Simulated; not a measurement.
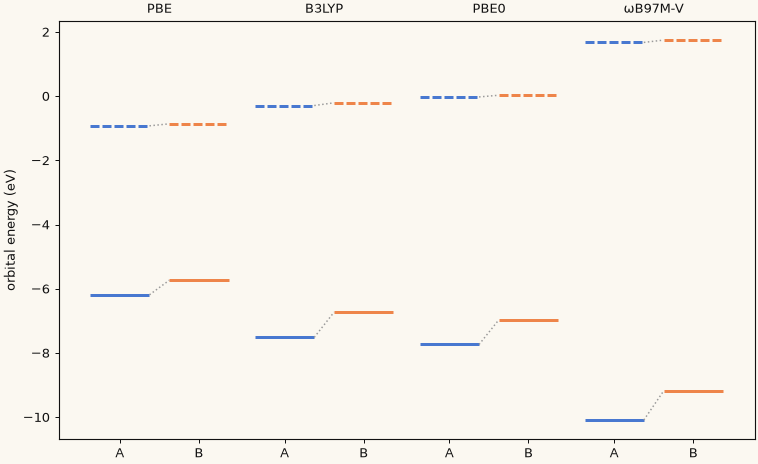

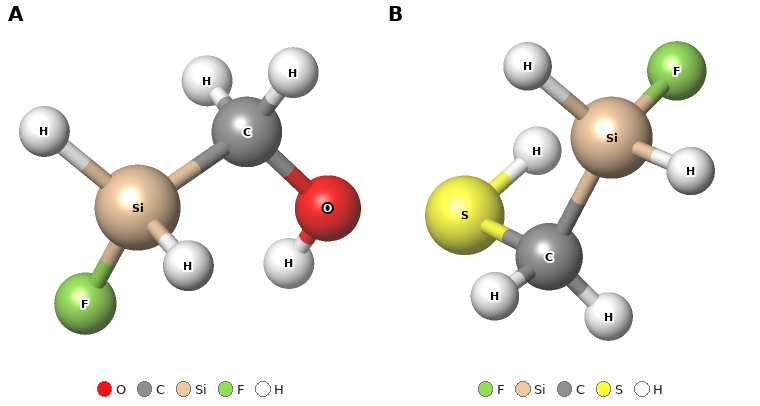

One change: A, CH₅FOSi (SMILES OC[SiH2]F), becomes B, CH₅FSSi (SMILES F[SiH2]CS). OH on C is replaced by SH. HOMO (solid) and LUMO (dashed) computed in def2-TZVPP at PBE0-D4/def2-TZVP geometries, both minima by their frequencies, gas phase. Empty levels above zero depend strongly on the basis.

Question: What does the change do to HOMO and LUMO?

Answer: PBE: the HOMO rises by 0.45 eV, the LUMO rises by 0.06 eV, and the separation goes from 5.26 to 4.87 eV. B3LYP: the HOMO rises by 0.78 eV, the LUMO rises by 0.08 eV, and the separation goes from 7.22 to 6.52 eV. PBE0: the HOMO rises by 0.77 eV, the LUMO rises by 0.05 eV, and the separation goes from 7.71 to 7.00 eV. ωB97M-V: the HOMO rises by 0.91 eV, the LUMO rises by 0.07 eV, and the separation goes from 11.76 to 10.93 eV.

Question: Do the functionals agree on the effect?

Answer: They agree on the direction for both levels; the HOMO shift lies between 0.45 and 0.91 eV and the LUMO shift between 0.05 and 0.08 eV, while the separations themselves differ by up to 6.5 eV between functionals.

Note: one conformer of each flexible molecule.
